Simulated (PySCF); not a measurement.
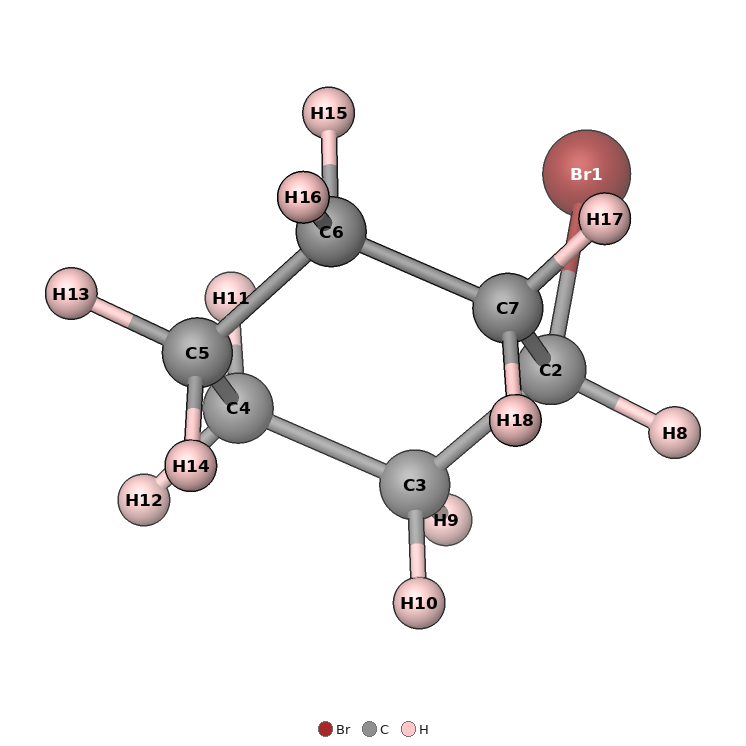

Atoms fade into the background with distance from the viewer. Computed geometry: PBE0-D3(BJ)/def2-SVP optimisation. No frequency run is at hand to confirm it as a minimum.

### How is the 6-membered ring C2–C3–C4–C5–C6–C7 puckered?

It is a chair (Cremer–Pople θ = 3°, folded into 0 to 90°). The Cremer–Pople amplitude Q is 0.54 Å.

### Give the torsion angles round the ring, beginning with the bond from its second to its third atom.

−53°, 55°, −55°, 53°, −51°, 51°.

### Are the substituents other than hydrogen axial or equatorial?

Br1 on C2 is axial.

The PBE0-D3(BJ)/def2-SVP geometry optimisation behind this (18 atoms in its input) took 50 s of wall time on one thread (processor not recorded).
